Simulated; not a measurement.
# Where the states of amorphous Ge₂₀Se₈₀ lie

Amorphous Ge₂₀Se₈₀. The cell has 80 atoms. It was melted and quenched with a machine-learned potential, then relaxed with the functional used here. Calculated with the PBE functional (a plane-wave cutoff of 420 eV and the Γ point alone). The curves show what each element contributes.

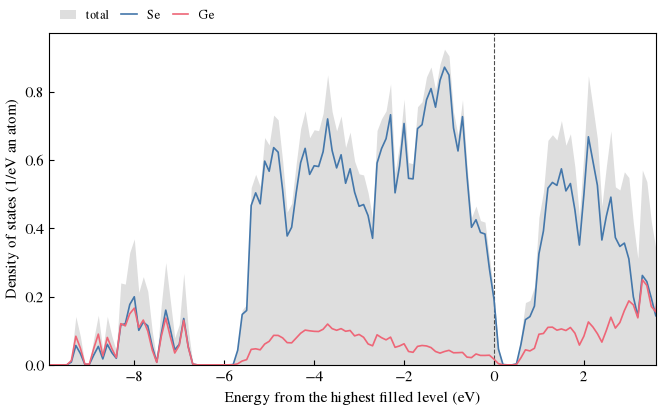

Filled and empty levels are 0.7 eV apart. Only the Γ point was run; other k-points may narrow this a little. The uppermost 1.5 eV of filled states are almost all Se p. In the first eV above the gap, Se p has the largest share (about 75 %). PBE as a rule gives too small a gap. This cell is one sample of the disorder; single levels at the edges of the gap, and with them its width, differ from sample to sample.

Run time: 29 s on 8 threads of Arm Neoverse V1, shared host (SCF and DOS, PBE+D3(BJ), GeSe4, 80 atoms, k-mesh 1×1×1, cutoff 420 eV).
